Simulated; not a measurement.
# Structure of Mg₂C

Mg₂C, cubic, space group Pn3̄m (No. 224), a = 4.839 Å. This is the relaxed structure, by PBE.

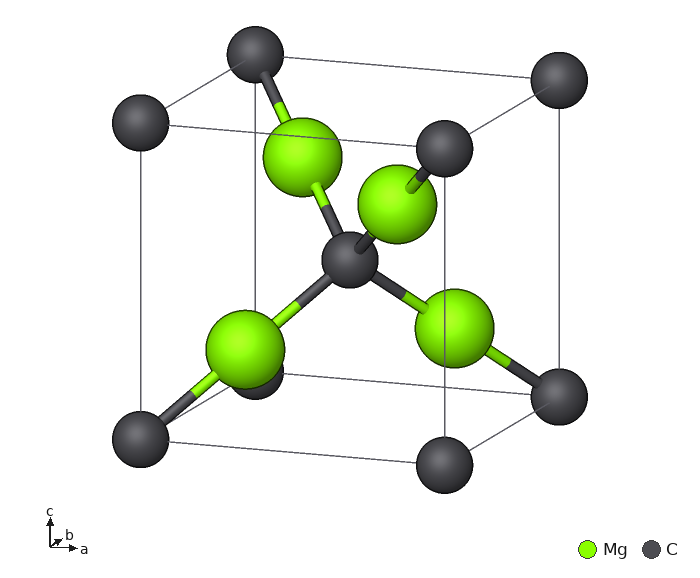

The frame is the conventional cell.

Around each Mg lie two C, in a straight line, 2.10 Å away. Each C is bound to four Mg. Taken together, the bonds run through the whole crystal in three dimensions.

The conventional cell holds 2 formula units in 113.3 Å³, which makes a density of 1.78 g/cm³. This arrangement was built for the calculation; it isn't taken from a measured crystal.

Cost of the run (cell relaxation, PBE, Mg2C, 6 atoms, k-mesh 6×6×6, cutoff 420 eV): 3 s of wall time on 8 threads of Arm Neoverse V1, shared host.
